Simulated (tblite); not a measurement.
Run report: C₄H₁₂O₂Si₃, geometry relaxation (part 1 of 4)

System: C₄H₁₂O₂Si₃.
Method: GFN2-xTB geometry optimisation, gas phase (tblite 0.8.0).

It belongs to a series of runs on one base structure; here: constitutional isomer.

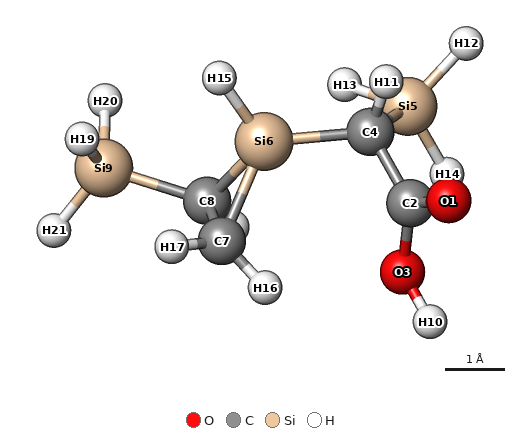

Fig. 1: The input geometry (ball-and-stick view, seen at a tilt; atoms are numbered from 1 in the order of the input). Bond lengths as drawn: C–C 1.49 to 1.52 Å, C–H 1.10 to 1.12 Å, C–O 1.24 to 1.42 Å, C–Si 1.84 to 1.88 Å, H–O 1.02 Å and H–Si 1.45 to 1.49 Å.

The input
```
{"job": {"kind": "relax", "xc": "GFN2-xTB", "basis": "xTB"}, "charge": 0, "multiplicity": 1}
O     -2.857600     0.576800    -1.945200
C     -2.150300     0.032200    -1.079100
O     -1.962800    -1.371300    -1.019600
C     -1.460700     0.878400    -0.068200
Si    -2.040600     0.373900     1.648900
Si     0.367400     0.844600    -0.280000
C      1.115500    -0.532900    -1.297300
C      1.415600    -0.594400     0.194400
Si     3.192600    -0.139800     0.591100
H     -2.434900    -1.973900    -1.699500
H     -1.776700     1.946100    -0.189500
H     -3.064800     1.320000     2.145000
H     -0.916800     0.276600     2.595500
H     -2.666900    -0.973200     1.618300
H      1.090400     2.149800    -0.323500
H      0.381300    -1.218200    -1.738600
H      1.950000    -0.243000    -1.961800
H      1.030200    -1.459500     0.764300
H      3.499700     0.985800    -0.334500
H      3.191300     0.407200     1.960700
H      4.089200    -1.268200     0.418000
```

The first line tells a small driver script what to run in tblite; the rest is the geometry in Å.

Command:
```bash
OMP_NUM_THREADS=1 python <driver script> task.json out
```

Output
```
step      E/eV     max force
  0    -759.79399    2.990
  1    -760.02863    3.398
  2    -760.17785    1.094
  3    -760.26250    1.014
  4    -760.36484    0.779
  5    -760.39985    0.455
  6    -760.42239    0.427
  7    -760.44020    0.503
  8    -760.45914    0.399
  9    -760.47505    0.353
 10    -760.48822    0.262
 11    -760.49654    0.278
 12    -760.50169    0.204
 13    -760.50682    0.154
 14    -760.51381    0.188
 15    -760.52179    0.245
 16    -760.52812    0.198
 17    -760.53150    0.121
 18    -760.53341    0.111
 19    -760.53547    0.118
 20    -760.53817    0.136
 21    -760.54115    0.138
 22    -760.54400    0.143
 23    -760.54669    0.157
 24    -760.54936    0.160
 25    -760.55193    0.144
 26    -760.55412    0.136
 27    -760.55579    0.130
 28    -760.55712    0.100
 29    -760.55830    0.069
 30    -760.55936    0.079
 31    -760.56038    0.116
 32    -760.56141    0.120
 33    -760.56246    0.080
 34    -760.56336    0.069
 35    -760.56401    0.053
 36    -760.56454    0.070
 37    -760.56510    0.058
 38    -760.56579    0.058
 39    -760.56659    0.057
 40    -760.56738    0.069
 41    -760.56805    0.063
 42    -760.56859    0.059
 43    -760.56910    0.059
 44    -760.56967    0.057
 45    -760.57030    0.075
 46    -760.57094    0.060
 47    -760.57154    0.057
 48    -760.57209    0.059
 49    -760.57262    0.065
 50    -760.57317    0.053
 51    -760.57375    0.050
 52    -760.57442    0.068
 53    -760.57523    0.073
 54    -760.57623    0.085
 55    -760.57733    0.073
 56    -760.57831    0.069
 57    -760.57906    0.052
 58    -760.57964    0.049
 59    -760.58024    0.056
 60    -760.58094    0.067
 61    -760.58176    0.076
 62    -760.58265    0.069
 63    -760.58352    0.059
 64    -760.58432    0.057
 65    -760.58503    0.064
 66    -760.58563    0.051
 67    -760.58612    0.052
 68    -760.58659    0.054
 69    -760.58715    0.070
 70    -760.58778    0.078
 71    -760.58835    0.077
 72    -760.58902    0.064
 73    -760.58989    0.072
 74    -760.59070    0.075
 75    -760.59203    0.091
 76    -760.59336    0.088
 77    -760.59462    0.072
 78    -760.59589    0.081
 79    -760.59737    0.083
 80    -760.59893    0.087
 81    -760.59981    0.145
 82    -760.59971    0.084
 83    -760.60115    0.058
 84    -760.60164    0.055
 85    -760.60399    0.085
 86    -760.60465    0.086
 87    -760.60591    0.061
 88    -760.60671    0.070
 89    -760.60783    0.076
 90    -760.60863    0.065
 91    -760.60929    0.060
 92    -760.60990    0.057
 93    -760.61077    0.072
 94    -760.61203    0.092
 95    -760.61363    0.088
 96    -760.61507    0.143
 97    -760.61615    0.102
 98    -760.61762    0.067
 99    -760.61839    0.056
100    -760.61893    0.056
101    -760.61961    0.052
102    -760.62045    0.066
103    -760.62121    0.077
104    -760.62188    0.051
105    -760.62225    0.052
106    -760.62244    0.039
107    -760.62265    0.033
108    -760.62295    0.049
109    -760.62327    0.044
110    -760.62372    0.061
111    -760.62424    0.060
112    -760.62469    0.041
113    -760.62497    0.034
114    -760.62523    0.035
115    -760.62559    0.040
116    -760.62606    0.053
117    -760.62658    0.052
118    -760.62699    0.037
119    -760.62723    0.031
120    -760.62740    0.039
121    -760.62763    0.042
122    -760.62797    0.048
123    -760.62839    0.046
124    -760.62877    0.040
125    -760.62906    0.049
126    -760.62936    0.042
127    -760.62974    0.032
128    -760.63007    0.035
129    -760.63036    0.044
130    -760.63061    0.039
131    -760.63085    0.027
132    -760.63111    0.035
133    -760.63140    0.052
134    -760.63174    0.065
135    -760.63211    0.050
136    -760.63247    0.035
137    -760.63277    0.036
138    -760.63302    0.050
139    -760.63328    0.057
140    -760.63361    0.047
141    -760.63402    0.041
142    -760.63452    0.053
143    -760.63498    0.061
144    -760.63548    0.063
145    -760.63587    0.043
146    -760.63616    0.055
147    -760.63626    0.059
148    -760.63637    0.024
149    -760.63649    0.018
150    -760.63655    0.019
151    -760.63666    0.019
152    -760.63674    0.019
153    -760.63681    0.016
154    -760.63688    0.015
155    -760.63698    0.024
156    -760.63714    0.036
157    -760.63737    0.043
158    -760.63769    0.037
159    -760.63801    0.032
160    -760.63828    0.031
161    -760.63845    0.036
162    -760.63856    0.024
163    -760.63867    0.025
164    -760.63879    0.030
165    -760.63894    0.019
166    -760.63906    0.021
167    -760.63917    0.026
168    -760.63927    0.020
169    -760.63938    0.041
170    -760.63951    0.026
171    -760.63967    0.029
172    -760.63985    0.032
173    -760.64002    0.029
174    -760.64017    0.032
175    -760.64032    0.029
176    -760.64051    0.041
177    -760.64081    0.057
178    -760.64124    0.062
179    -760.64174    0.054
180    -760.64202    0.152
181    -760.64243    0.046
182    -760.64272    0.046
183    -760.64348    0.073
184    -760.64416    0.087
185    -760.64515    0.096
186    -760.64609    0.124
187    -760.64679    0.114
188    -760.64739    0.063
189    -760.64786    0.047
190    -760.64867    0.182
191    -760.64923    0.127
192    -760.65026    0.088
193    -760.65089    0.094
194    -760.65120    0.055
195    -760.65163    0.058
196    -760.65218    0.107
197    -760.65277    0.114
198    -760.65335    0.073
199    -760.65387    0.047
200    -760.65440    0.043
201    -760.65500    0.059
202    -760.65584    0.113
203    -760.65684    0.075
204    -760.65853    0.132
205    -760.66015    0.080
206    -760.66140    0.138
207    -760.66334    0.089
208    -760.66525    0.088
209    -760.66671    0.105
210    -760.66769    0.073
211    -760.66914    0.086
212    -760.67024    0.088
213    -760.67084    0.145
214    -760.67159    0.084
215    -760.67265    0.055
216    -760.67363    0.077
217    -760.67528    0.116
218    -760.67626    0.127
219    -760.67700    0.126
220    -760.67773    0.065
221    -760.67855    0.088
222    -760.67934    0.087
223    -760.68029    0.079
224    -760.68146    0.068
225    -760.68238    0.076
226    -760.68326    0.100
227    -760.68417    0.095
228    -760.68501    0.120
229    -760.68574    0.121
230    -760.68644    0.111
231    -760.68751    0.108
232    -760.68888    0.100
233    -760.68895    0.211
234    -760.69108    0.068
235    -760.69176    0.062
236    -760.69229    0.071
237    -760.69268    0.045
238    -760.69305    0.043
239    -760.69351    0.038
240    -760.69388    0.076
241    -760.69425    0.048
242    -760.69467    0.035
243    -760.69496    0.043
244    -760.69526    0.043
245    -760.69563    0.041
246    -760.69596    0.034
247    -760.69621    0.037
248    -760.69648    0.036
249    -760.69682    0.043
250    -760.69726    0.049
251    -760.69759    0.039
252    -760.69783    0.036
253    -760.69799    0.030
254    -760.69813    0.044
255    -760.69825    0.028
256    -760.69842    0.031
257    -760.69862    0.035
258    -760.69882    0.030
259    -760.69904    0.033
260    -760.69933    0.042
261    -760.69964    0.036
262    -760.69994    0.036
263    -760.70017    0.030
264    -760.70036    0.036
265    -760.70049    0.025
266    -760.70060    0.021
267    -760.70066    0.020
268    -760.70073    0.013
269    -760.70077    0.013
270    -760.70080    0.012
271    -760.70083    0.011
272    -760.70084    0.009
```

Trajectory as extended XYZ (Å, eV, eV/Å), 39 of the 273 frames kept, from step=0 to step=272
```
21
Properties=species:S:1:pos:R:3:forces:R:3 step=0 energy=-759.79399
O    -2.8576    0.5768   -1.9452    1.4580  -1.9540   1.7310
C    -2.1503    0.0322   -1.0791   -1.6140   0.3010  -2.2800
O    -1.9628   -1.3713   -1.0196   -0.6320   1.2290  -0.5850
C    -1.4607    0.8784   -0.0682   -1.2780   0.0990   0.0110
Si   -2.0406    0.3739    1.6489   -0.5760  -0.7730   1.0400
Si    0.3674    0.8446   -0.2800    1.0880   1.1430  -0.4290
C     1.1155   -0.5329   -1.2973   -0.1450   0.3900  -1.2140
C     1.4156   -0.5944    0.1944    0.5270  -1.1760   0.8690
Si    3.1926   -0.1398    0.5911   -0.0920   0.5590   0.1080
H    -2.4349   -1.9739   -1.6995    0.6870   1.8570   1.1080
H    -1.7767    1.9461   -0.1895    0.0820  -0.9410  -0.3490
H    -3.0648    1.3200    2.1450    0.2490  -0.1020  -0.1330
H    -0.9168    0.2766    2.5955   -0.0870   0.1530  -0.1130
H    -2.6669   -0.9732    1.6183    0.1540   0.3580  -0.0310
H     1.0904    2.1498   -0.3235   -0.5260  -0.3890   0.0460
H     0.3813   -1.2182   -1.7386    0.7490   0.0080   0.2090
H     1.9500   -0.2430   -1.9618   -0.5740  -0.6330   0.3640
H     1.0302   -1.4595    0.7643    0.0610   0.4860  -0.4720
H     3.4997    0.9858   -0.3345    0.1550  -0.3620   0.2460
H     3.1913    0.4072    1.9607    0.1490  -0.1560  -0.1120
H     4.0892   -1.2682    0.4180    0.1630  -0.0960  -0.0140
21
Properties=species:S:1:pos:R:3:forces:R:3 step=7 energy=-760.44020
O    -2.8772    0.4731   -1.9944   -0.0080   0.0390  -0.0190
C    -2.1840    0.0546   -1.1053    0.2290  -0.3020   0.2650
O    -1.9384   -1.2695   -0.9601   -0.1300   0.0880  -0.0800
C    -1.5132    0.8471   -0.0564   -0.0780   0.1310  -0.0030
Si   -2.0725    0.3234    1.6990   -0.0780  -0.0790  -0.0190
Si    0.3688    0.8683   -0.2951    0.0740  -0.0410  -0.2320
C     1.1084   -0.5053   -1.3300    0.0230   0.0030   0.0120
C     1.4384   -0.6024    0.1799    0.0470   0.1200  -0.0380
Si    3.2013   -0.1345    0.6080    0.0100   0.0490   0.0320
H    -2.4110   -1.7594   -1.6491    0.0140  -0.0570  -0.0330
H    -1.8114    1.8680   -0.2369   -0.1880   0.4620   0.0640
H    -3.0519    1.3221    2.1488    0.0470  -0.0760   0.0180
H    -0.9144    0.3016    2.6013   -0.0760   0.0290  -0.0470
H    -2.6848   -1.0023    1.6246    0.0090   0.0370   0.0720
H     1.0303    2.1738   -0.3203   -0.2580  -0.0510  -0.0020
H     0.4540   -1.2645   -1.7305    0.0430  -0.1230   0.0320
H     1.9475   -0.3206   -1.9804    0.0740  -0.0090  -0.0760
H     1.0106   -1.4415    0.7109   -0.0520  -0.0380  -0.0590
H     3.5501    0.9548   -0.3142    0.1390  -0.0610   0.0630
H     3.2271    0.3898    1.9761    0.0820  -0.0810   0.0180
H     4.1133   -1.2597    0.4238    0.0770  -0.0390   0.0330
21
Properties=species:S:1:pos:R:3:forces:R:3 step=14 energy=-760.51381
O    -2.8657    0.4607   -1.9967   -0.0590   0.1440  -0.0680
C    -2.1888    0.0694   -1.0814   -0.0090  -0.1550   0.0230
O    -1.9445   -1.2550   -0.9310   -0.0420   0.0680  -0.0260
C    -1.5443    0.8976   -0.0462   -0.0550  -0.0930  -0.1260
Si   -2.0874    0.3155    1.6943   -0.0040   0.0160  -0.0360
Si    0.3346    0.8591   -0.3714    0.0630   0.0020   0.1450
C     1.1285   -0.5177   -1.3557    0.0370  -0.0730  -0.0340
C     1.4510   -0.5766    0.1568   -0.0740   0.1520   0.0830
Si    3.2210   -0.1437    0.6229   -0.0620   0.0060  -0.0120
H    -2.3954   -1.7326   -1.6469    0.0740  -0.0100   0.0900
H    -1.8746    1.9229   -0.2170    0.0260   0.0070   0.0500
H    -3.0548    1.2992    2.1677   -0.1260   0.0610   0.0600
H    -0.9356    0.3127    2.5855    0.1310  -0.0060   0.0760
H    -2.6908   -1.0096    1.6515   -0.0180  -0.0460  -0.0090
H     0.9167    2.1958   -0.3353   -0.0630   0.0000  -0.0980
H     0.5098   -1.3234   -1.7165   -0.0570  -0.1170  -0.0760
H     1.9649   -0.3455   -2.0119    0.0880   0.0850  -0.0930
H     1.0034   -1.4231    0.6696    0.0620   0.0790  -0.0140
H     3.6326    0.9312   -0.2847    0.0640   0.0210   0.0170
H     3.2724    0.3477    2.0003    0.0020  -0.0470   0.0330
H     4.1380   -1.2676    0.4456    0.0210  -0.0950   0.0160
21
Properties=species:S:1:pos:R:3:forces:R:3 step=21 energy=-760.54115
O    -2.8800    0.4839   -2.0112    0.0800  -0.0440   0.0690
C    -2.2125    0.0806   -1.0919   -0.1060   0.0390   0.0650
O    -1.9640   -1.2375   -0.9220    0.0390  -0.0320  -0.0080
C    -1.5673    0.8978   -0.0449   -0.0190  -0.0050   0.0160
Si   -2.0967    0.3210    1.7130    0.0520   0.0290  -0.1250
Si    0.3140    0.8519   -0.3906   -0.0670   0.0160  -0.0310
C     1.1375   -0.5230   -1.3721    0.0240  -0.0060   0.0150
C     1.4650   -0.5374    0.1486   -0.0060  -0.0630  -0.0420
Si    3.2422   -0.1503    0.6295   -0.0300  -0.0440  -0.0040
H    -2.3710   -1.7567   -1.6320   -0.0330   0.0600  -0.0130
H    -1.8816    1.9347   -0.1948    0.0130  -0.1070   0.0040
H    -3.0909    1.2877    2.1938    0.0340  -0.0340   0.0110
H    -0.9169    0.3198    2.5855   -0.0660   0.0200  -0.0250
H    -2.6900   -1.0121    1.6608    0.0160   0.0040   0.0190
H     0.8351    2.2119   -0.4124    0.0360   0.0280  -0.0910
H     0.5547   -1.3645   -1.7308    0.0370   0.0670   0.0510
H     1.9694   -0.3219   -2.0353   -0.0400   0.0510   0.0450
H     1.0229   -1.3806    0.6700    0.0230   0.0320   0.0150
H     3.7053    0.9239   -0.2507    0.0450   0.0280   0.0020
H     3.2887    0.2950    2.0219   -0.0080  -0.0030   0.0430
H     4.1269   -1.3073    0.4651   -0.0240  -0.0350  -0.0160
21
Properties=species:S:1:pos:R:3:forces:R:3 step=29 energy=-760.55830
O    -2.8915    0.4763   -1.9979    0.0140  -0.0210   0.0310
C    -2.2264    0.0727   -1.0774   -0.0310   0.0520  -0.0080
O    -1.9751   -1.2452   -0.9158    0.0020  -0.0030  -0.0400
C    -1.5765    0.8909   -0.0388   -0.0080   0.0240   0.0230
Si   -2.0984    0.3150    1.7120    0.0280   0.0050  -0.0030
Si    0.2969    0.8594   -0.4118   -0.0170   0.0380  -0.0130
C     1.1449   -0.5092   -1.3730    0.0160  -0.0060   0.0170
C     1.4775   -0.4993    0.1456    0.0010  -0.0420  -0.0390
Si    3.2602   -0.1621    0.6403   -0.0280  -0.0250   0.0110
H    -2.3847   -1.7395   -1.6410   -0.0230  -0.0460  -0.0020
H    -1.8919    1.9254   -0.1866   -0.0280  -0.0340  -0.0050
H    -3.0963    1.2604    2.2160   -0.0300   0.0280  -0.0100
H    -0.9233    0.3457    2.5810    0.0370  -0.0060   0.0340
H    -2.6777   -1.0217    1.6753    0.0090  -0.0500   0.0000
H     0.7945    2.2191   -0.5611    0.0380   0.0530  -0.0240
H     0.5969   -1.3731   -1.7281    0.0430   0.0400   0.0130
H     1.9632   -0.2559   -2.0344   -0.0130  -0.0580   0.0250
H     1.0397   -1.3351    0.6839   -0.0370   0.0350  -0.0320
H     3.7863    0.9158   -0.2005    0.0120  -0.0040   0.0060
H     3.2877    0.2401    2.0470    0.0170   0.0070   0.0330
H     4.0850   -1.3628    0.4647   -0.0040   0.0120  -0.0180
21
Properties=species:S:1:pos:R:3:forces:R:3 step=36 energy=-760.56454
O    -2.9036    0.4802   -1.9836   -0.0250  -0.0400   0.0180
C    -2.2318    0.0669   -1.0723    0.0300   0.0470  -0.0420
O    -1.9750   -1.2518   -0.9284   -0.0160   0.0080   0.0130
C    -1.5769    0.8870   -0.0354    0.0220   0.0070   0.0020
Si   -2.0905    0.3092    1.7201    0.0300   0.0030  -0.0170
Si    0.2983    0.8840   -0.4290   -0.0290  -0.0130  -0.0290
C     1.1506   -0.4971   -1.3727    0.0120  -0.0070  -0.0060
C     1.4722   -0.4790    0.1446   -0.0070   0.0110   0.0030
Si    3.2564   -0.1703    0.6544    0.0010  -0.0130  -0.0020
H    -2.4044   -1.7474   -1.6421    0.0030   0.0040   0.0000
H    -1.9168    1.9143   -0.1837    0.0300  -0.0220   0.0110
H    -3.1008    1.2533    2.2109    0.0100  -0.0240  -0.0120
H    -0.9158    0.3509    2.5932    0.0000   0.0000   0.0020
H    -2.6552   -1.0369    1.6830    0.0240   0.0030   0.0070
H     0.8028    2.2387   -0.6285   -0.0220  -0.0170   0.0170
H     0.6137   -1.3688   -1.7230   -0.0140   0.0280  -0.0020
H     1.9754   -0.2556   -2.0292    0.0080  -0.0130   0.0070
H     1.0142   -1.3089    0.6752   -0.0190   0.0450   0.0160
H     3.8155    0.9030   -0.1718   -0.0180   0.0110   0.0040
H     3.2952    0.2219    2.0655    0.0000  -0.0190  -0.0010
H     4.0674   -1.3768    0.4525   -0.0160   0.0020   0.0130
```

The GFN2-xTB geometry optimisation behind this (21 atoms in its input) took 5.3 s on one thread of Arm Neoverse N1, with a peak memory of 0.18 GiB. The host was shared, so the time is rough.
